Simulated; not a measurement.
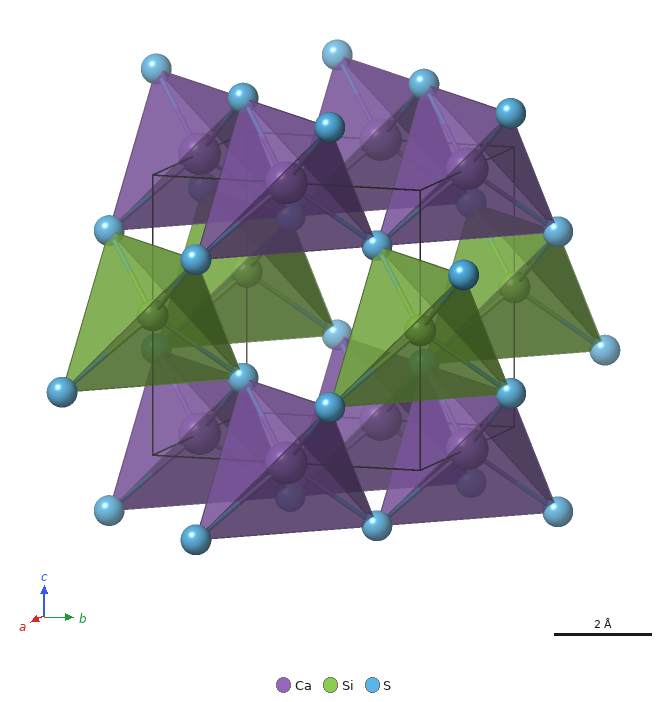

**Figure 1.** The structure as given in the input (polyhedral view of the cell of the calculation, seen slightly off an axis; polyhedra are completed across the faces of the cell). An atom can appear more than once, as a periodic image.

**Ca₂SiS₄: geometry relaxation (part 1 of 3)**

The run: geometry relaxation of Ca₂SiS₄ (P-42m, 7 atoms in the cell). Method and program: DFT PBE, scalar-relativistic, plane waves, PAW, no spin polarisation.

The structure was made by a generator, so it may or may not be a known phase.

What the program printed
```
Engine: dft, x86_64-unknown-linux-gnu
Pseudopotentials: kind: paw
Pseudopotential: Ca, paw, valence charge 10, recommended cutoff 420 eV (normal), Ca.paw
Pseudopotential: Si, paw, valence charge 4, recommended cutoff 420 eV (normal), Si.paw
Pseudopotential: S, paw, valence charge 6, recommended cutoff 420 eV (normal), S.paw
Functional definition: PBE
  parameter kappa = 0.804
  parameter beta = 0.06672455060314922
  exchange = pbe_x(kappa = kappa, mu = beta*pi^2/3)
  correlation = pbe_c(beta = beta)
Crystal: 7 atoms, lattice volume = 201.400 Å³
Basis set: ecut = 420 eV, 3887 PW (Γ), exchange–correlation on 80×80×80 points (8 copies of the dense FFT grid, shifted against one another)
Bands: 31, of which v1, the nominal top of the filled ones, is band 24 counted from 1 (23 counted from 0)
Symmetry: 8 space group operations
Space group: P-42m (ITA 111), of the structure as read, at distance tolerance 5.9e-5 Å
k-points: 18 of 64 (time reversal used)
Non-local potential: Ca, projectors of the file, l = 0: 3, l = 1: 2, l = 2: 2
Non-local potential: Si, projectors of the file, l = 0: 2, l = 1: 2, l = 2: 2
Non-local potential: S, projectors of the file, l = 0: 2, l = 1: 2, l = 2: 2
PAW form: soft (Blöchl's): semilocal exchange-correlation on the pseudo side does not see the compensation charge
PAW one-centre angular grid: Ca, 110 points (default); XC on 64 Gauss nodes
PAW one-centre angular grid: Si, 110 points (default); XC on 64 Gauss nodes
PAW one-centre angular grid: S, 110 points (default); XC on 64 Gauss nodes
Initial density: superposition of atomic densities (neutral atoms: chi_scale 0, normalization atom), corrected by the library's trained network
Initial wavefunctions: pseudopotential atomic-orbital guess
Functional: x = pbe(κ = 0.804, μ = 0.2195149727645171), c = pbe(β = 0.06672455060314922)
SCF iter   1: F=—  HF=-7883.600075 eV  |F-HF|=—  |Δ(HF+E_count)|=         —  Δρ=1.95e-3  dr2=1.29e-2  ethr=1.77e-3  ⟨swp⟩=11.3  Hψ=3375  notcnv=0
preconditioner: auto → Resta (q_TF=auto, 2.148 Å⁻¹)  ε∞=4.5  [insulator: Δε(μ)=0.409 eV  Ē_g=7.937 eV  σ=0.100 eV  W_gap=1.00  n_scr=32 (ndim 8)  ℏωp=14.8 eV  f_vac=0.035  D(μ)=0.01/eV (n_scr^D=0)  ε∞_Penn≈4.5]
SCF iter   2: F=—  HF=-7883.598117 eV  |F-HF|=—  |Δ(HF+E_count)|=   1.96e-3  Δρ=1.02e-3  dr2=3.00e-3  ethr=2.69e-5  ⟨swp⟩=2.7  Hψ=1048  notcnv=0
SCF iter   3: F=—  HF=-7883.598631 eV  |F-HF|=—  |Δ(HF+E_count)|=   5.14e-4  Δρ=2.67e-4  dr2=5.34e-4  ethr=6.25e-6  ⟨swp⟩=2.2  Hψ=703  notcnv=0
SCF iter   4: F=—  HF=-7883.598745 eV  |F-HF|=—  |Δ(HF+E_count)|=   1.14e-4  Δρ=1.13e-4  dr2=5.81e-5  ethr=1.11e-6  ⟨swp⟩=2.0  Hψ=701  notcnv=0
SCF iter   5: F=—  HF=-7883.599161 eV  |F-HF|=—  |Δ(HF+E_count)|=   4.16e-4  Δρ=4.38e-5  dr2=1.07e-5  ethr=1.21e-7  ⟨swp⟩=2.0  Hψ=730  notcnv=0
SCF iter   6: F=—  HF=-7883.599166 eV  |F-HF|=—  |Δ(HF+E_count)|=   4.11e-6  Δρ=1.36e-5  dr2=7.64e-7  ethr=2.24e-8  ⟨swp⟩=2.0  Hψ=712  notcnv=0
SCF iter   7: F=-7883.599166 eV  HF=-7883.599166 eV  |F-HF|=3.13e-8  |Δ(HF+E_count)|=   5.21e-7  Δρ=2.84e-6  dr2=2.26e-8  ethr=2.08e-10  ⟨swp⟩=9.2  Hψ=3049  notcnv=0
SCF 1 converged in 7 iterations: F = -7883.599166 eV  dr2 = 2.26e-8
  greatest PAW one-centre occupation: 0.996 electrons in one spin orbital (limit 2), on the Ca atom at site 1 (counted from 0), in its partial waves of l = 0
relax step   1: F+E_penalty+E_count = -7883.59916616 eV  Δ(F+E_penalty+E_count) = +0.000e0 eV  max|allowed force component| = 2.773e0 eV/Å  Δτ_max = 0.0000 Å  P = +0.174 GPa  Ω = 201.400 Å³  (7 SCF iters, dr2 threshold 1.00e-7 eV, accepted)
Crystal: 7 atoms, lattice volume = 201.539 Å³
Basis set: ecut = 420 eV, 3903 PW (Γ), exchange–correlation on 80×80×80 points (8 copies of the dense FFT grid, shifted against one another)
Initial density: handed on by an earlier stage of this run
Initial wavefunctions: those handed on with the density
iter 1 solved again at ethr=1.11e-3 eV; its pass at ethr=3.10e-3 eV (dr2=5.34e-1 eV) is discarded
SCF iter   1: F=—  HF=-7885.988113 eV  |F-HF|=—  |Δ(HF+E_count)|=         —  Δρ=1.18e-2  dr2=6.14e-1  ethr=1.11e-3  ⟨swp⟩=1.0  Hψ=3300  notcnv=0
preconditioner: auto → Resta (q_TF=auto, 2.148 Å⁻¹)  ε∞=4.1  [insulator: Δε(μ)=1.317 eV  Ē_g=8.376 eV  σ=0.100 eV  W_gap=1.00  n_scr=30 (ndim 8)  ℏωp=14.8 eV  f_vac=0.056  D(μ)=0.00/eV (n_scr^D=0)  ε∞_Penn≈4.1]
SCF iter   2: F=—  HF=-7885.853229 eV  |F-HF|=—  |Δ(HF+E_count)|=   1.35e-1  Δρ=4.87e-3  dr2=5.23e-2  ethr=1.11e-3  ⟨swp⟩=3.2  Hψ=964  notcnv=0
SCF iter   3: F=—  HF=-7885.845555 eV  |F-HF|=—  |Δ(HF+E_count)|=   7.67e-3  Δρ=1.68e-3  dr2=3.83e-3  ethr=1.09e-4  ⟨swp⟩=2.3  Hψ=812  notcnv=0  defer=1
SCF iter   4: F=—  HF=-7885.846187 eV  |F-HF|=—  |Δ(HF+E_count)|=   6.32e-4  Δρ=2.76e-4  dr2=2.59e-4  ethr=7.97e-6  ⟨swp⟩=2.9  Hψ=796  notcnv=0  defer=1
SCF iter   5: F=—  HF=-7885.846062 eV  |F-HF|=—  |Δ(HF+E_count)|=   1.26e-4  Δρ=8.89e-5  dr2=1.98e-5  ethr=5.39e-7  ⟨swp⟩=2.0  Hψ=771  notcnv=0  defer=1
SCF iter   6: F=—  HF=-7885.846090 eV  |F-HF|=—  |Δ(HF+E_count)|=   2.82e-5  Δρ=2.08e-5  dr2=1.29e-6  ethr=4.13e-8  ⟨swp⟩=2.0  Hψ=841  notcnv=0  defer=1
SCF iter   7: F=-7885.846092 eV  HF=-7885.846092 eV  |F-HF|=1.28e-7  |Δ(HF+E_count)|=   2.32e-6  Δρ=4.39e-6  dr2=6.63e-8  ethr=1.46e-9  ⟨swp⟩=8.6  Hψ=2753  notcnv=0
SCF 2 converged in 7 iterations: F = -7885.846092 eV  dr2 = 6.63e-8
  greatest PAW one-centre occupation: 0.995 electrons in one spin orbital (limit 2), on the Ca atom at site 1 (counted from 0), in its partial waves of l = 0
relax step   2: F+E_penalty+E_count = -7885.84609229 eV  Δ(F+E_penalty+E_count) = -2.247e0 eV  max|allowed force component| = 1.624e0 eV/Å  Δτ_max = 0.1959 Å  P = -1.864 GPa  Ω = 201.539 Å³  energy of the carried Pulay correction = -4.215e-6 eV  (7 SCF iters, dr2 threshold 7.00e-7 eV, accepted)
Crystal: 7 atoms, lattice volume = 196.303 Å³
Basis set: ecut = 420 eV, 3855 PW (Γ), exchange–correlation on 80×80×80 points (8 copies of the dense FFT grid, shifted against one another)
iter 1 solved again at ethr=1.45e-3 eV; its pass at ethr=3.10e-3 eV (dr2=6.98e-1 eV) is discarded
SCF iter   1: F=—  HF=-7887.075377 eV  |F-HF|=—  |Δ(HF+E_count)|=         —  Δρ=1.20e-2  dr2=7.28e-1  ethr=1.45e-3  ⟨swp⟩=1.3  Hψ=3608  notcnv=0
preconditioner: auto → Resta (q_TF=auto, 2.157 Å⁻¹)  ε∞=3.9  [insulator: Δε(μ)=2.068 eV  Ē_g=8.795 eV  σ=0.100 eV  W_gap=1.00  n_scr=30 (ndim 8)  ℏωp=15.0 eV  f_vac=0.082  D(μ)=0.00/eV (n_scr^D=0)  ε∞_Penn≈3.9]
SCF iter   2: F=—  HF=-7886.908324 eV  |F-HF|=—  |Δ(HF+E_count)|=   1.67e-1  Δρ=4.62e-3  dr2=4.80e-2  ethr=1.45e-3  ⟨swp⟩=3.3  Hψ=1075  notcnv=0  defer=3
SCF iter   3: F=—  HF=-7886.902697 eV  |F-HF|=—  |Δ(HF+E_count)|=   5.63e-3  Δρ=1.68e-3  dr2=3.40e-3  ethr=1.00e-4  ⟨swp⟩=2.1  Hψ=799  notcnv=0  defer=5
SCF iter   4: F=—  HF=-7886.903910 eV  |F-HF|=—  |Δ(HF+E_count)|=   1.21e-3  Δρ=2.15e-4  dr2=1.72e-4  ethr=7.08e-6  ⟨swp⟩=2.2  Hψ=949  notcnv=0  defer=5
SCF iter   5: F=—  HF=-7886.904069 eV  |F-HF|=—  |Δ(HF+E_count)|=   1.59e-4  Δρ=7.34e-5  dr2=1.99e-5  ethr=3.58e-7  ⟨swp⟩=2.0  Hψ=769  notcnv=0  defer=5
SCF iter   6: F=—  HF=-7886.904095 eV  |F-HF|=—  |Δ(HF+E_count)|=   2.60e-5  Δρ=2.34e-5  dr2=2.02e-6  ethr=4.14e-8  ⟨swp⟩=2.6  Hψ=925  notcnv=0  defer=7
SCF iter   7: F=-7886.904099 eV  HF=-7886.904099 eV  |F-HF|=2.35e-7  |Δ(HF+E_count)|=   3.40e-6  Δρ=5.70e-6  dr2=1.35e-7  ethr=1.46e-9  ⟨swp⟩=10.9  Hψ=2838  notcnv=0
SCF 3 converged in 7 iterations: F = -7886.904099 eV  dr2 = 1.35e-7
relax step   3: F+E_penalty+E_count = -7886.90409906 eV  Δ(F+E_penalty+E_count) = -1.058e0 eV  max|allowed force component| = 8.493e-2 eV/Å  Δτ_max = 0.1979 Å  P = +1.410 GPa  Ω = 196.303 Å³  energy of the carried Pulay correction = +1.561e-4 eV  (7 SCF iters, dr2 threshold 7.00e-7 eV, accepted)
Crystal: 7 atoms, lattice volume = 204.749 Å³
Basis set: ecut = 420 eV, 4007 PW (Γ), exchange–correlation on 80×80×80 points (8 copies of the dense FFT grid, shifted against one another)
iter 1 solved again at ethr=1.32e-4 eV; its pass at ethr=3.10e-3 eV (dr2=6.34e-2 eV) is discarded
SCF iter   1: F=—  HF=-7887.124390 eV  |F-HF|=—  |Δ(HF+E_count)|=         —  Δρ=4.19e-3  dr2=6.42e-2  ethr=1.32e-4  ⟨swp⟩=1.1  Hψ=3719  notcnv=0
preconditioner: auto → Resta (q_TF=auto, 2.142 Å⁻¹)  ε∞=3.9  [insulator: Δε(μ)=2.181 eV  Ē_g=8.649 eV  σ=0.100 eV  W_gap=1.00  n_scr=30 (ndim 8)  ℏωp=14.7 eV  f_vac=0.123  D(μ)=0.00/eV (n_scr^D=0)  ε∞_Penn≈3.9]
SCF iter   2: F=—  HF=-7887.114005 eV  |F-HF|=—  |Δ(HF+E_count)|=   1.04e-2  Δρ=2.05e-3  dr2=1.17e-2  ethr=1.32e-4  ⟨swp⟩=2.2  Hψ=847  notcnv=0
SCF iter   3: F=—  HF=-7887.115667 eV  |F-HF|=—  |Δ(HF+E_count)|=   1.66e-3  Δρ=6.58e-4  dr2=1.45e-3  ethr=2.43e-5  ⟨swp⟩=2.0  Hψ=743  notcnv=0
SCF iter   4: F=—  HF=-7887.116851 eV  |F-HF|=—  |Δ(HF+E_count)|=   1.18e-3  Δρ=1.38e-4  dr2=1.02e-4  ethr=3.02e-6  ⟨swp⟩=2.0  Hψ=773  notcnv=0
SCF iter   5: F=—  HF=-7887.117000 eV  |F-HF|=—  |Δ(HF+E_count)|=   1.48e-4  Δρ=4.91e-5  dr2=1.15e-5  ethr=2.12e-7  ⟨swp⟩=2.0  Hψ=781  notcnv=0
SCF iter   6: F=—  HF=-7887.117018 eV  |F-HF|=—  |Δ(HF+E_count)|=   1.83e-5  Δρ=1.54e-5  dr2=9.13e-7  ethr=2.40e-8  ⟨swp⟩=2.0  Hψ=824  notcnv=0
SCF iter   7: F=-7887.117019 eV  HF=-7887.117019 eV  |F-HF|=6.10e-8  |Δ(HF+E_count)|=   1.13e-6  Δρ=5.30e-6  dr2=1.07e-7  ethr=1.46e-9  ⟨swp⟩=9.3  Hψ=2724  notcnv=0
SCF 4 converged in 7 iterations: F = -7887.117019 eV  dr2 = 1.07e-7
relax step   4: F+E_penalty+E_count = -7887.11701934 eV  Δ(F+E_penalty+E_count) = -2.129e-1 eV  max|allowed force component| = 9.943e-2 eV/Å  Δτ_max = 0.0579 Å  P = +0.519 GPa  Ω = 204.749 Å³  energy of the carried Pulay correction = -1.004e-4 eV  (7 SCF iters, dr2 threshold 7.00e-7 eV, accepted)
Crystal: 7 atoms, lattice volume = 207.167 Å³
Basis set: ecut = 420 eV, 4069 PW (Γ), exchange–correlation on 80×80×80 points (8 copies of the dense FFT grid, shifted against one another)
iter 1 solved again at ethr=6.42e-5 eV; its pass at ethr=3.10e-3 eV (dr2=3.08e-2 eV) is discarded
SCF iter   1: F=—  HF=-7887.270188 eV  |F-HF|=—  |Δ(HF+E_count)|=         —  Δρ=3.59e-3  dr2=3.16e-2  ethr=6.42e-5  ⟨swp⟩=1.4  Hψ=3791  notcnv=0
preconditioner: auto → Resta (q_TF=auto, 2.138 Å⁻¹)  ε∞=3.9  [insulator: Δε(μ)=2.318 eV  Ē_g=8.624 eV  σ=0.100 eV  W_gap=1.00  n_scr=30 (ndim 8)  ℏωp=14.6 eV  f_vac=0.124  D(μ)=0.00/eV (n_scr^D=0)  ε∞_Penn≈3.9]
SCF iter   2: F=—  HF=-7887.269448 eV  |F-HF|=—  |Δ(HF+E_count)|=   7.40e-4  Δρ=1.96e-3  dr2=8.57e-3  ethr=6.42e-5  ⟨swp⟩=2.3  Hψ=728  notcnv=0
SCF iter   3: F=—  HF=-7887.272409 eV  |F-HF|=—  |Δ(HF+E_count)|=   2.96e-3  Δρ=3.98e-4  dr2=5.60e-4  ethr=1.79e-5  ⟨swp⟩=2.0  Hψ=737  notcnv=0
SCF iter   4: F=—  HF=-7887.273407 eV  |F-HF|=—  |Δ(HF+E_count)|=   9.98e-4  Δρ=9.93e-5  dr2=6.12e-5  ethr=1.17e-6  ⟨swp⟩=2.0  Hψ=773  notcnv=0
SCF iter   5: F=—  HF=-7887.273471 eV  |F-HF|=—  |Δ(HF+E_count)|=   6.42e-5  Δρ=3.84e-5  dr2=6.90e-6  ethr=1.28e-7  ⟨swp⟩=2.0  Hψ=771  notcnv=0
SCF iter   6: F=-7887.273478 eV  HF=-7887.273478 eV  |F-HF|=5.53e-7  |Δ(HF+E_count)|=   6.35e-6  Δρ=1.04e-5  dr2=4.60e-7  ethr=1.46e-9  ⟨swp⟩=6.1  Hψ=2946  notcnv=0
SCF 5 converged in 6 iterations: F = -7887.273478 eV  dr2 = 4.60e-7
relax step   5: F+E_penalty+E_count = -7887.27347836 eV  Δ(F+E_penalty+E_count) = -1.565e-1 eV  max|allowed force component| = 7.896e-2 eV/Å  Δτ_max = 0.0138 Å  P = -0.139 GPa  Ω = 207.167 Å³  energy of the carried Pulay correction = -1.719e-4 eV  (6 SCF iters, dr2 threshold 7.00e-7 eV, accepted)
Crystal: 7 atoms, lattice volume = 206.108 Å³
Basis set: ecut = 420 eV, 4045 PW (Γ), exchange–correlation on 80×80×80 points (8 copies of the dense FFT grid, shifted against one another)
iter 1 solved again at ethr=4.89e-5 eV; its pass at ethr=3.10e-3 eV (dr2=2.35e-2 eV) is discarded
SCF iter   1: F=—  HF=-7887.360645 eV  |F-HF|=—  |Δ(HF+E_count)|=         —  Δρ=3.33e-3  dr2=2.40e-2  ethr=4.89e-5  ⟨swp⟩=1.5  Hψ=3757  notcnv=0
preconditioner: auto → Resta (q_TF=auto, 2.140 Å⁻¹)  ε∞=3.9  [insulator: Δε(μ)=2.457 eV  Ē_g=8.654 eV  σ=0.100 eV  W_gap=1.00  n_scr=30 (ndim 8)  ℏωp=14.6 eV  f_vac=0.119  D(μ)=0.00/eV (n_scr^D=0)  ε∞_Penn≈3.9]
SCF iter   2: F=—  HF=-7887.360896 eV  |F-HF|=—  |Δ(HF+E_count)|=   2.52e-4  Δρ=1.85e-3  dr2=7.23e-3  ethr=4.89e-5  ⟨swp⟩=1.9  Hψ=757  notcnv=0
SCF iter   3: F=—  HF=-7887.363267 eV  |F-HF|=—  |Δ(HF+E_count)|=   2.37e-3  Δρ=3.22e-4  dr2=3.91e-4  ethr=1.51e-5  ⟨swp⟩=2.0  Hψ=729  notcnv=0
SCF iter   4: F=—  HF=-7887.363944 eV  |F-HF|=—  |Δ(HF+E_count)|=   6.77e-4  Δρ=9.89e-5  dr2=5.46e-5  ethr=8.15e-7  ⟨swp⟩=2.0  Hψ=767  notcnv=0
SCF iter   5: F=—  HF=-7887.363994 eV  |F-HF|=—  |Δ(HF+E_count)|=   5.00e-5  Δρ=3.59e-5  dr2=6.34e-6  ethr=1.14e-7  ⟨swp⟩=2.0  Hψ=773  notcnv=0
SCF iter   6: F=-7887.363999 eV  HF=-7887.363998 eV  |F-HF|=4.44e-7  |Δ(HF+E_count)|=   4.63e-6  Δρ=9.15e-6  dr2=2.89e-7  ethr=1.46e-9  ⟨swp⟩=5.8  Hψ=2907  notcnv=0
SCF 6 converged in 6 iterations: F = -7887.363999 eV  dr2 = 2.89e-7
relax step   6: F+E_penalty+E_count = -7887.36399862 eV  Δ(F+E_penalty+E_count) = -9.052e-2 eV  max|allowed force component| = 3.431e-2 eV/Å  Δτ_max = 0.0218 Å  P = -0.260 GPa  Ω = 206.108 Å³  energy of the carried Pulay correction = -1.407e-4 eV  (6 SCF iters, dr2 threshold 7.00e-7 eV, accepted)
Crystal: 7 atoms, lattice volume = 202.003 Å³
Basis set: ecut = 420 eV, 3915 PW (Γ), exchange–correlation on 80×80×80 points (8 copies of the dense FFT grid, shifted against one another)
iter 1 solved again at ethr=7.24e-5 eV; its pass at ethr=3.10e-3 eV (dr2=3.48e-2 eV) is discarded
```

Timing: the PBE cell relaxation behind this (7 atoms in its input) took 4 min of wall time on one thread of Intel Xeon at 2.5 GHz (Skylake/Cascade Lake), with a peak memory of 0.44 GiB. Command: `dft run input.yaml --threads 1 --pin off --max-ram 2560MiB --backend cpu --events-out ev --progress --plain --runs-dir out`. The host was shared, and the program was a development build.
